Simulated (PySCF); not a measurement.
## SiH2O2F2 (charge +1): geometry relaxation (part 1 of 4)

SiH2O2F2, charge +1, multiplicity 2, computed with HF/3-21G, UHF (PySCF 2.14.0).

The atoms were displaced at random from an optimised geometry. The geometry is that of the parent species in another charge or spin state. Figures and captions count atoms from 1; the log counts them from 0 in places.

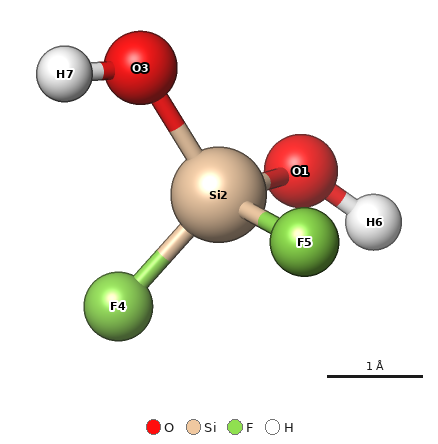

Figure 1. The structure as given in the input (ball-and-stick view, seen at a tilt; atoms are numbered from 1 in the order of the input).

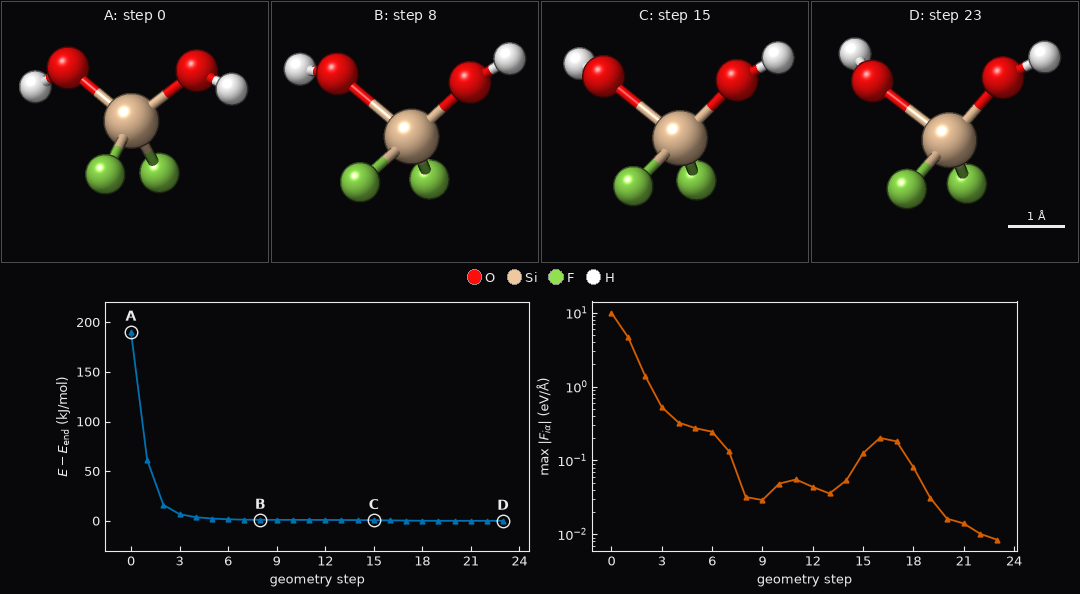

Figure 2. Frames of the relaxation (ball-and-stick view, seen at a tilt) above the curves, on which the letters mark them (steps are counted from 0).

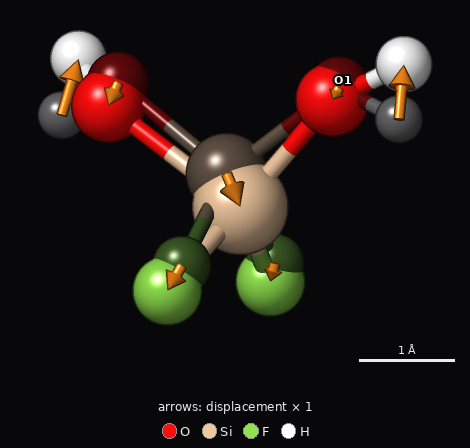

Figure 3. Start (faint) and end (solid) with the displacements as orange arrows, at true length (ball-and-stick view, seen at a tilt). The two geometries are laid on each other by the best rigid fit. After 23 geometry steps the energy has fallen by 190.4 kJ/mol. The largest force component goes from 10 to 0.0084 eV/Å. The largest move after the best rigid fit is that of H7, 0.63 Å. By element the largest moves are H 0.63 Å, Si 0.39 Å, F 0.31 Å, O 0.27 Å. Distances before and after: Si2–O3 1.602 → 1.855 Å, O3–H7 0.948 → 0.997 Å, Si2–F5 1.541 → 1.574 Å, O1–Si2 1.586 → 1.558 Å. Among the angles that change: Si2–O1–H6 121.4° → 156.2°, Si2–O3–H7 119.1° → 142.0°, O3–Si2–F5 114.7° → 100.2°. (Atoms are counted from 1 in the order of the input.)

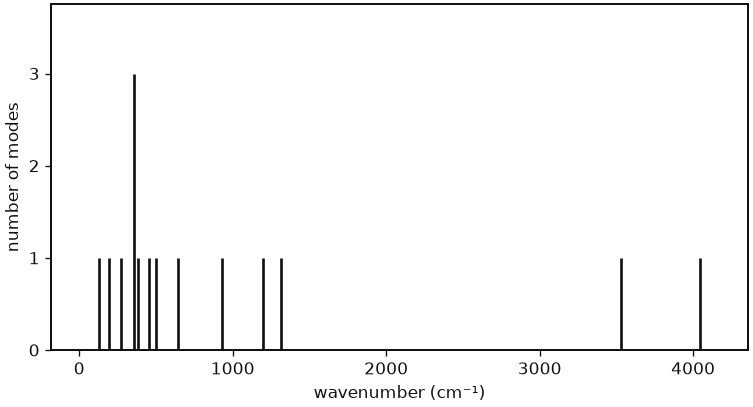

Figure 4. Harmonic vibrational wavenumbers from the force constants; neighbouring modes closer than 18 cm⁻¹ are counted in one stick. 15 modes from 131 to 4045 cm⁻¹, none imaginary.

These pictures come from the run below.

### Input (input.py)
```python
from pyscf import gto, scf, symm
from pyscf.hessian import thermo
from pyscf.geomopt.geometric_solver import kernel as optimise

system = gto.M(
    atom=[
    ('O', (-1.104896, 0.445985, 0.849950)),
    ('Si', (0.014767, 0.008166, -0.184116)),
    ('O', (1.323031, -0.419981, 0.635549)),
    ('F', (-0.465299, -1.258580, -1.033116)),
    ('F', (0.240219, 1.126412, -1.220435)),
    ('H', (-1.839002, 0.999585, 0.585509)),
    ('H', (1.940767, -1.018202, 0.237541)),
],
    charge=1,
    basis='3-21g',
    verbose=3,
    max_memory=1860,
    spin=1,
)

mf = scf.UHF(system)
mf.conv_tol = 1e-10
mf = mf.newton()
converged, mol_eq = optimise(mf, maxsteps=80)
print('converged:', converged)
print(mol_eq.tostring())

mf.reset(mol_eq)
system = mol_eq
mf.kernel()
energy = mf.e_tot
print('E = %.10f Eh' % energy)
hess = mf.Hessian().kernel()
modes = thermo.harmonic_analysis(system, hess)
thermo.dump_normal_mode(system, modes)
symm.geom.TOLERANCE = 1e-3  # for the symmetry number
th = thermo.thermo(mf, modes['freq_au'], 298.15, 101325)
thermo.dump_thermo(system, th)
```

Launch command:
```bash
OMP_NUM_THREADS=1 python input.py
```

### The program's output
```
#|     Arguments passed to driver run_optimizer():      |#
customengine              <pyscf.geomopt.geometric_solver.PySCFEngine object>
maxiter                   80
----------------------------------------------------------
Custom engine selected.
Bonds will be generated from interatomic distances less than 1.20 times sum of covalent radii
21 internal coordinates being used (instead of 21 Cartesians)
Internal coordinate system (atoms numbered from 1):
Distance 1-2
Distance 1-6
Distance 2-3
Distance 2-4
Distance 2-5
Distance 3-7
Angle 2-1-6
Angle 1-2-3
Angle 1-2-4
Angle 1-2-5
Angle 3-2-4
Angle 3-2-5
Angle 4-2-5
Angle 2-3-7
Dihedral 6-1-2-3
Dihedral 6-1-2-4
Dihedral 6-1-2-5
Dihedral 1-2-3-7
Dihedral 4-2-3-7
Dihedral 5-2-3-7
Translation-X 1-7
Translation-Y 1-7
Translation-Z 1-7
Rotation-A 1-7
Rotation-B 1-7
Rotation-C 1-7
<class 'geometric.internal.Distance'> : 6
<class 'geometric.internal.Angle'> : 8
<class 'geometric.internal.Dihedral'> : 6
<class 'geometric.internal.TranslationX'> : 1
<class 'geometric.internal.TranslationY'> : 1
<class 'geometric.internal.TranslationZ'> : 1
<class 'geometric.internal.RotationA'> : 1
<class 'geometric.internal.RotationB'> : 1
<class 'geometric.internal.RotationC'> : 1
> ===== Optimization Info: ====
> Job type: Energy minimization
> Maximum number of optimization cycles: 80
> Initial / maximum trust radius (Angstrom): 0.100 / 0.300
> Convergence Criteria:
> Will converge when all 5 criteria are reached:
>  |Delta-E| < 1.00e-06
>  RMS-Grad  < 3.00e-04
>  Max-Grad  < 4.50e-04
>  RMS-Disp  < 1.20e-03
>  Max-Disp  < 1.80e-03
> === End Optimization Info ===

Geometry optimization cycle 1
Cartesian coordinates (Angstrom)
 Atom        New coordinates             dX        dY        dZ
   O  -1.104896   0.445985   0.849950    0.000000  0.000000  0.000000
  Si   0.014767   0.008166  -0.184116    0.000000  0.000000  0.000000
   O   1.323031  -0.419981   0.635549    0.000000  0.000000  0.000000
   F  -0.465299  -1.258580  -1.033116    0.000000  0.000000  0.000000
   F   0.240219   1.126412  -1.220435   -0.000000  0.000000  0.000000
   H  -1.839002   0.999585   0.585509    0.000000  0.000000  0.000000
   H   1.940767  -1.018202   0.237541    0.000000  0.000000 -0.000000

WARN: Mole.unit (angstrom) is changed to Bohr

WARN: HOMO -0.511744261234223 >= LUMO -0.511744261234223

converged SCF energy = -635.052868653504  <S^2> = 0.75356548  2S+1 = 2.0035623
--------------- SecondOrderUHF_Scanner gradients ---------------
         x                y                z
0 O    -0.0088620173    -0.0016330939    -0.0120166824
1 Si     0.1948911974    -0.0164257684     0.0745066149
2 O    -0.0890049181     0.0151582609    -0.0718028068
3 F    -0.0243820502     0.0017341115    -0.0118526294
4 F    -0.0327358925    -0.0329634291     0.0278447509
5 H     0.0169550701    -0.0064943661    -0.0113653848
6 H    -0.0568613894     0.0406242850     0.0046861377
----------------------------------------------
cycle 1: E = -635.052868654  dE = -635.053  norm(grad) = 0.257628
Step    0 : Gradient = 9.737e-02/2.093e-01 (rms/max) Energy = -635.0528686535
Hessian Eigenvalues: 2.30000e-02 2.30000e-02 5.00000e-02 ... 5.61849e-01 5.82367e-01 6.45072e-01

Geometry optimization cycle 2
Cartesian coordinates (Angstrom)
 Atom        New coordinates             dX        dY        dZ
   O  -1.147799   0.470099   0.851030   -0.042903  0.024114  0.001080
  Si  -0.068580   0.028280  -0.248255   -0.083347  0.020114 -0.064139
   O   1.350564  -0.445698   0.620366    0.027533 -0.025717 -0.015183
   F  -0.449361  -1.278272  -1.069502    0.015938 -0.019692 -0.036386
   F   0.284805   1.143987  -1.296750    0.044586  0.017575 -0.076315
   H  -1.919493   1.032317   0.702019   -0.080491  0.032732  0.116510
   H   2.059452  -1.067327   0.311975    0.118685 -0.049125  0.074434
converged SCF energy = -635.102004725866  <S^2> = 0.75413268  2S+1 = 2.0041284
--------------- SecondOrderUHF_Scanner gradients ---------------
         x                y                z
0 O    -0.0132533124     0.0000121571     0.0086724587
1 Si     0.0902824692    -0.0124501534     0.0283831214
2 O    -0.0350987691     0.0102349466    -0.0143995486
3 F    -0.0132876431     0.0011748079    -0.0088977474
4 F    -0.0186945134    -0.0069977045     0.0017362442
5 H     0.0041566322     0.0004424163    -0.0101209102
6 H    -0.0141048635     0.0075835302    -0.0053736181
----------------------------------------------
cycle 2: E = -635.102004726  dE = -0.0491361  norm(grad) = 0.109409
Step    1 : Displace = 9.913e-02/1.485e-01 (rms/max) Trust = 1.000e-01 (=) Grad = 4.135e-02/9.545e-02 (rms/max) E (change) = -635.1020047259 (-4.914e-02) Quality = 0.995
Hessian Eigenvalues: 2.29999e-02 2.30034e-02 5.00000e-02 ... 5.63509e-01 5.98245e-01 6.49978e-01

Geometry optimization cycle 3
Cartesian coordinates (Angstrom)
 Atom        New coordinates             dX        dY        dZ
   O  -1.156963   0.482472   0.822042   -0.009164  0.012373 -0.028988
  Si  -0.163034   0.042122  -0.340220   -0.094454  0.013842 -0.091964
   O   1.312005  -0.433834   0.576216   -0.038558  0.011864 -0.044149
   F  -0.404978  -1.327921  -1.088535    0.044383 -0.049648 -0.019033
   F   0.393862   1.136444  -1.336441    0.109057 -0.007544 -0.039691
   H  -1.946712   1.039127   0.863930   -0.027220  0.006811  0.161911
   H   2.075408  -1.055025   0.373890    0.015956  0.012302  0.061915
converged SCF energy = -635.119258739148  <S^2> = 0.75437084  2S+1 = 2.0043661
--------------- SecondOrderUHF_Scanner gradients ---------------
         x                y                z
0 O    -0.0027347299    -0.0020638498     0.0144914721
1 Si     0.0274290422    -0.0090456863     0.0062256952
2 O    -0.0204337132     0.0069716961    -0.0042672845
3 F    -0.0004567462     0.0003111666    -0.0017160565
4 F    -0.0030786994     0.0023138866    -0.0040279724
5 H    -0.0015032998     0.0033587292    -0.0066483698
6 H     0.0007781464    -0.0018459422    -0.0040574841
----------------------------------------------
cycle 3: E = -635.119258739  dE = -0.017254  norm(grad) = 0.0411285
Step    2 : Displace = 1.013e-01/1.650e-01 (rms/max) Trust = 1.414e-01 (+) Grad = 1.555e-02/2.955e-02 (rms/max) E (change) = -635.1192587391 (-1.725e-02) Quality = 1.287
Hessian Eigenvalues: 2.29642e-02 2.30027e-02 5.00000e-02 ... 5.64044e-01 6.05354e-01 6.60754e-01

Geometry optimization cycle 4
Cartesian coordinates (Angstrom)
 Atom        New coordinates             dX        dY        dZ
   O  -1.164613   0.491789   0.777177   -0.007650  0.009317 -0.044865
  Si  -0.204041   0.048064  -0.390814   -0.041006  0.005942 -0.050594
   O   1.307862  -0.422854   0.554826   -0.004143  0.010979 -0.021391
   F  -0.423471  -1.340352  -1.105527   -0.018493 -0.012431 -0.016992
   F   0.451077   1.120607  -1.346830    0.057215 -0.015837 -0.010389
   H  -1.947235   1.023225   0.957863   -0.000523 -0.015902  0.093933
   H   2.090008  -1.037093   0.424187    0.014600  0.017932  0.050298
converged SCF energy = -635.122817150767  <S^2> = 0.75442113  2S+1 = 2.0044163
--------------- SecondOrderUHF_Scanner gradients ---------------
         x                y                z
0 O     0.0015722622    -0.0024753456     0.0102685478
1 Si     0.0032154569    -0.0023022483    -0.0036126441
2 O    -0.0089304860     0.0027302899    -0.0004364984
3 F     0.0021634112    -0.0001612690     0.0009076198
4 F     0.0009331840     0.0014947763    -0.0012607300
5 H    -0.0015645260     0.0026295502    -0.0039574049
6 H     0.0026106977    -0.0019157535    -0.0019088902
----------------------------------------------
cycle 4: E = -635.122817151  dE = -0.00355841  norm(grad) = 0.0167185
Step    3 : Displace = 5.805e-02/9.544e-02 (rms/max) Trust = 2.000e-01 (+) Grad = 6.319e-03/1.068e-02 (rms/max) E (change) = -635.1228171508 (-3.558e-03) Quality = 1.305
Hessian Eigenvalues: 2.25725e-02 2.30028e-02 5.00000e-02 ... 5.63941e-01 6.06159e-01 6.58435e-01

Geometry optimization cycle 5
Cartesian coordinates (Angstrom)
 Atom        New coordinates             dX        dY        dZ
   O  -1.175058   0.502210   0.737776   -0.010445  0.010421 -0.039401
  Si  -0.216422   0.051189  -0.413669   -0.012382  0.003125 -0.022855
   O   1.319089  -0.415759   0.545421    0.011226  0.007096 -0.009404
   F  -0.455915  -1.336092  -1.122876   -0.032445  0.004260 -0.017349
   F   0.478176   1.106922  -1.356563    0.027099 -0.013685 -0.009733
   H  -1.944851   1.002439   1.016676    0.002385 -0.020786  0.058813
   H   2.104569  -1.027524   0.464116    0.014561  0.009568  0.039928
converged SCF energy = -635.123984039953  <S^2> = 0.754421  2S+1 = 2.0044161
--------------- SecondOrderUHF_Scanner gradients ---------------
         x                y                z
0 O     0.0015377803    -0.0020720766     0.0063510732
1 Si    -0.0038131169     0.0015279145    -0.0059571066
2 O    -0.0001830495    -0.0006518202     0.0018614755
3 F     0.0012218613    -0.0004186944     0.0008543565
4 F     0.0010035829     0.0001626454     0.0001622829
5 H    -0.0008258580     0.0015688941    -0.0025798433
6 H     0.0010587999    -0.0001168629    -0.0006922383
----------------------------------------------
cycle 5: E = -635.12398404  dE = -0.00116689  norm(grad) = 0.0108697
Step    4 : Displace = 3.946e-02/6.194e-02 (rms/max) Trust = 2.828e-01 (+) Grad = 4.108e-03/7.236e-03 (rms/max) E (change) = -635.1239840400 (-1.167e-03) Quality = 1.384
Hessian Eigenvalues: 2.05015e-02 2.30112e-02 4.70796e-02 ... 5.64001e-01 6.02193e-01 6.56360e-01

Geometry optimization cycle 6
Cartesian coordinates (Angstrom)
 Atom        New coordinates             dX        dY        dZ
   O  -1.185077   0.514102   0.702782   -0.010019  0.011892 -0.034994
  Si  -0.218538   0.053945  -0.426473   -0.002116  0.002756 -0.012804
   O   1.328157  -0.408939   0.538975    0.009068  0.006820 -0.006447
   F  -0.479065  -1.328511  -1.136865   -0.023149  0.007580 -0.013989
   F   0.492226   1.097533  -1.368817    0.014050 -0.009389 -0.012254
   H  -1.938643   0.979998   1.064372    0.006208 -0.022440  0.047696
   H   2.110527  -1.024744   0.496908    0.005958  0.002781  0.032792
converged SCF energy = -635.124506789538  <S^2> = 0.75441261  2S+1 = 2.0044078
--------------- SecondOrderUHF_Scanner gradients ---------------
         x                y                z
0 O     0.0009972035    -0.0017433016     0.0031261883
1 Si    -0.0053300793     0.0026992228    -0.0050064282
2 O     0.0043271639    -0.0023207889     0.0028883227
3 F     0.0000448759    -0.0000362798     0.0004338255
4 F     0.0004475818    -0.0004730209     0.0003802494
5 H    -0.0003775030     0.0008654911    -0.0016861080
6 H    -0.0001092428     0.0010086771    -0.0001360496
----------------------------------------------
cycle 6: E = -635.12450679  dE = -0.00052275  norm(grad) = 0.0106095
Step    5 : Displace = 3.154e-02/5.210e-02 (rms/max) Trust = 3.000e-01 (+) Grad = 4.010e-03/7.795e-03 (rms/max) E (change) = -635.1245067895 (-5.227e-04) Quality = 1.373
Hessian Eigenvalues: 1.56352e-02 2.30120e-02 3.83583e-02 ... 5.62438e-01 6.03239e-01 6.58404e-01
```

The PySCF run behind this (7 atoms in its input) took 28 s (wall time) on one thread of Intel Xeon 6975P-C (Granite Rapids). The host was shared, so the time is rough.
